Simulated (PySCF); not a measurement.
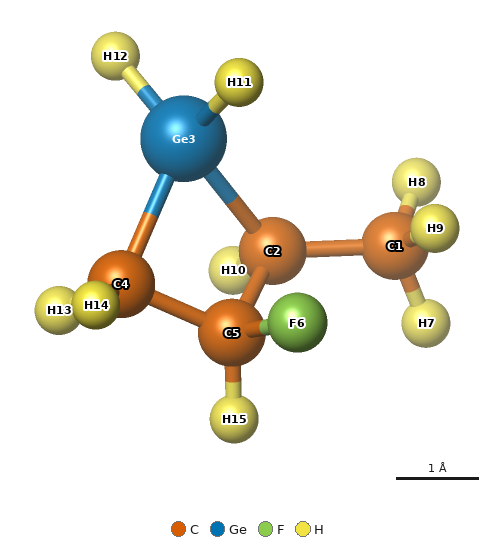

Figure 1. The structure as given in the input (ball-and-stick view, seen at a tilt; atoms are numbered from 1 in the order of the input). Sticks mark near contacts. Bond lengths as drawn: C–C 1.51 to 1.53 Å, C–F 1.39 Å, C–Ge 1.99 to 2.01 Å, C–H 1.09 to 1.10 Å and Ge–H 1.50 to 1.51 Å.

# Excited-state calculation, with input and output: C$_{4}$H$_{9}$FGe

System: C$_{4}$H$_{9}$FGe.
Method: TDDFT PBE0/def2-SVPD, vertical, gas phase, core orbitals frozen in the response (PySCF 2.14.0).

The geometry comes from this level: GFN2-xTB.

## What the program printed
```
coarse grid: 55688 points
cycle   1  E = -2333.6045042776  dE = -4.619e-02  |g| = 6.253e-01  |ddm| = 5.447e+00
cycle   2  E = -2333.5577059848  dE =  4.680e-02  |g| = 8.122e-01  |ddm| = 1.616e+00
cycle   3  E = -2333.6750129269  dE = -1.173e-01  |g| = 6.258e-02  |ddm| = 9.262e-01
cycle   4  E = -2333.6755412783  dE = -5.284e-04  |g| = 2.874e-02  |ddm| = 9.356e-02
cycle   5  E = -2333.6756717254  dE = -1.304e-04  |g| = 5.529e-03  |ddm| = 3.441e-02
cycle   6  E = -2333.6756776440  dE = -5.919e-06  |g| = 2.376e-03  |ddm| = 1.035e-02
final grid: 117824 points
cycle   7  E = -2333.6756393288  dE =  1.449e-06  |g| = 3.461e-03  |ddm| = 1.395e-02
cycle   8  E = -2333.6756356151  dE =  3.714e-06  |g| = 5.218e-03  |ddm| = 1.174e-02
cycle   9  E = -2333.6756423854  dE = -6.770e-06  |g| = 3.086e-04  |ddm| = 6.984e-03
cycle  10  E = -2333.6756424014  dE = -1.601e-08  |g| = 2.750e-05  |ddm| = 3.185e-04
cycle  11  E = -2333.6756424015  dE = -1.201e-10  |g| = 7.330e-06  |ddm| = 5.054e-05
```

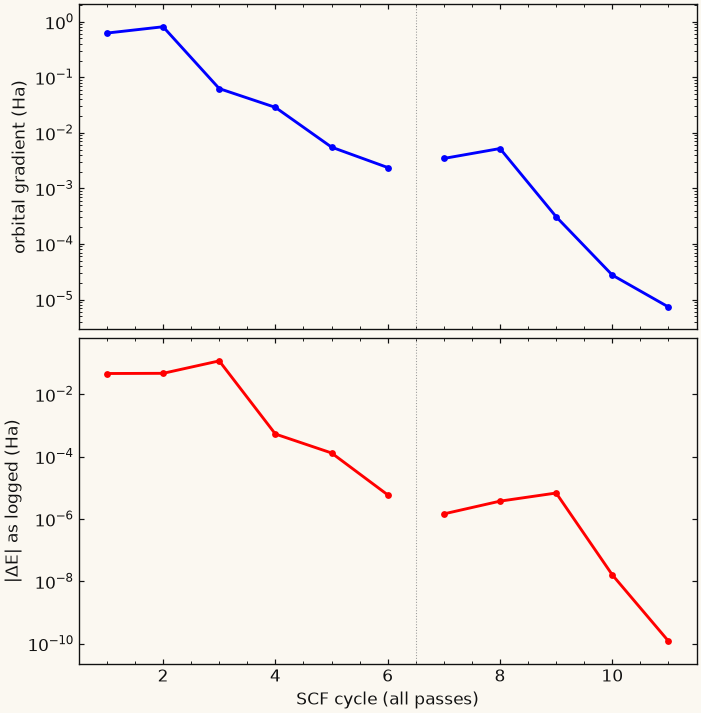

Figure 2. Convergence of the self-consistent field: orbital gradient and size of the energy change against the SCF cycle. The dotted line marks the change from a coarse to the final integration grid. The first 6 cycles use a coarse grid, the final grid takes over at cycle 7, and the field converges after 11 cycles in all.

```
converged SCF energy = -2333.6756424015

Static polarisability (au): isotropic 77.739, principal 67.634 78.263 87.319

Singlet excitations
state   eV       nm        f      main configurations
  1   6.7385    184.0   0.03750   H->L 0.73, H-1->L 0.22
  2   7.0344    176.3   0.05174   H-1->L 0.72, H->L 0.19
  3   7.1666    173.0   0.04710   H->L+1 0.87
  4   7.5585    164.0   0.05072   H->L+2 0.66, H-1->L+1 0.26
  5   7.5790    163.6   0.07632   H-1->L+1 0.64, H->L+2 0.23
  6   7.9089    156.8   0.04134   H-1->L+2 0.42, H->L+3 0.29, H-2->L 0.13

Triplet excitations (Tamm-Dancoff, eV): 5.8302 6.4397
```

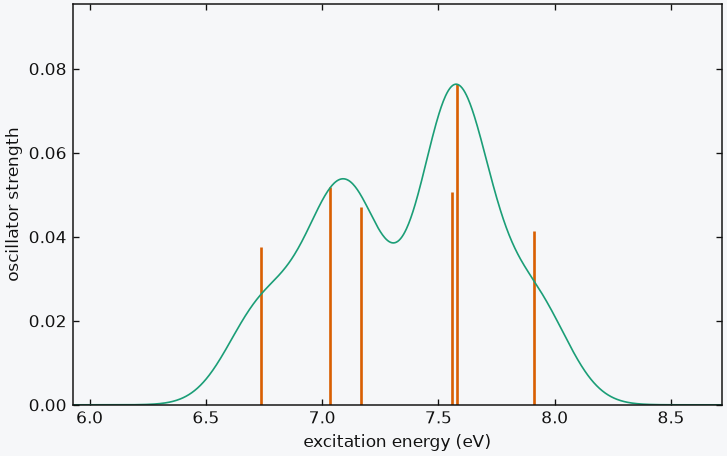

Figure 3. Computed excitations as sticks (degenerate states added up, dark ones marked on the axis), with a Gaussian envelope of 0.35 eV full width at half maximum, scaled to the tallest. Of the 6 states the lowest lies at 6.74 eV (f = 0.037); the strongest line is at 7.58 eV, or 164 nm (f = 0.076).

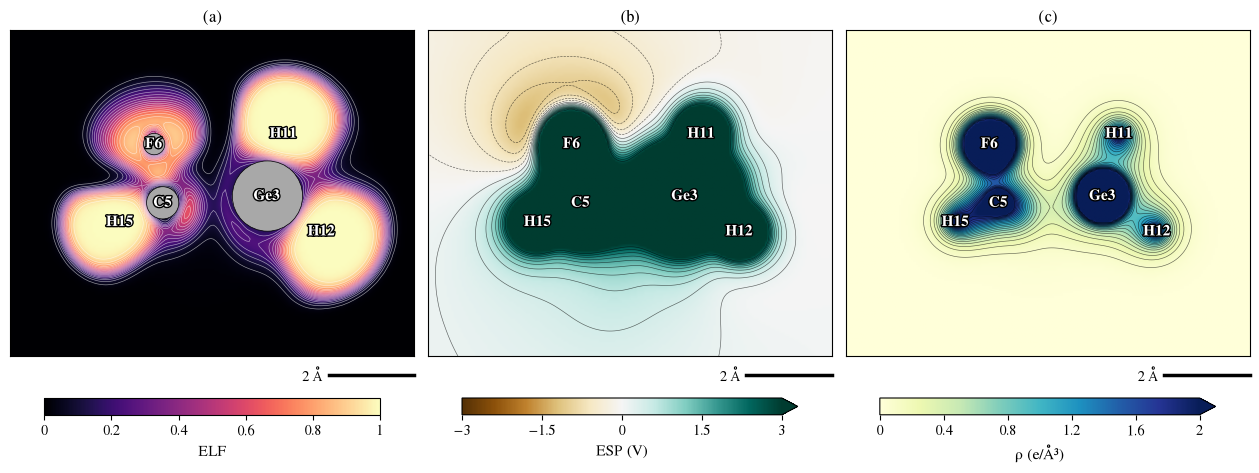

Figure 4. (a) electron localisation function; (b) electrostatic potential; (c) total electron density on the plane of atoms F6, C5 and H15. Grey discs, where drawn, cover atomic cores. The section cuts through Ge, C, F and H sites.

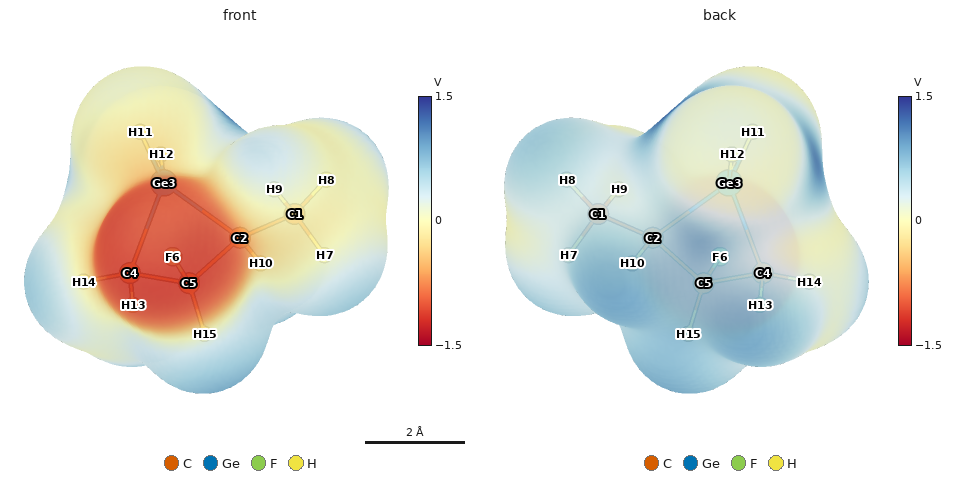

Figure 5. The molecular electrostatic potential painted on the density surface at 0.002 e/bohr³, seen at a tilt and from behind; the colour scale runs from red (negative) to blue (positive). A positive charge is drawn to the negative regions and a negative charge to the positive ones.

The run was set up as follows.

## Input file
```
{"job": {"kind": "uv", "xc": "PBE0", "basis": "def2-SVPD", "nstates": 6, "ntriplets": 2}, "charge": 0, "multiplicity": 1}
C      1.947421     0.296071    -0.049743
C      0.516628     0.080440    -0.497018
Ge    -1.032366     1.252452     0.010298
C     -1.687543    -0.628869     0.008707
C     -0.234016    -1.061039     0.199414
F      0.032467    -0.974763     1.558796
H      2.557620    -0.575649    -0.286795
H      2.373425     1.163213    -0.550371
H      1.986825     0.460683     1.024648
H      0.482183    -0.106985    -1.573431
H     -0.956900     1.888460     1.369017
H     -1.616785     2.254611    -0.962802
H     -2.060016    -0.949795    -0.961265
H     -2.343895    -1.009375     0.785886
H      0.030537    -2.081466    -0.097253
```

The first line tells a small driver script what to run in PySCF; the rest is the geometry in Å.

Launch command:
```bash
OMP_NUM_THREADS=1 python <driver script> task.json out
```

## Key numbers

| quantity | value |
| --- | --- |
| outcome | converged |
| total energy | −2333.675642 hartree |
| HOMO | −7.71 eV |
| LUMO | 0.11 eV |
| dipole moment | 1.75 D |
| mean polarisability | 77.74 a.u. |
| lowest singlet excitation | 6.74 eV |
| hardware | 1 CPU thread, shared host |
| wall time | 68 s |
| peak memory | 0.86 GiB |

## Notes

Spin–orbit coupling is left out, which matters for the heavy atoms.

Hardware used: one thread of Arm Neoverse N1. The machine was shared with other jobs.
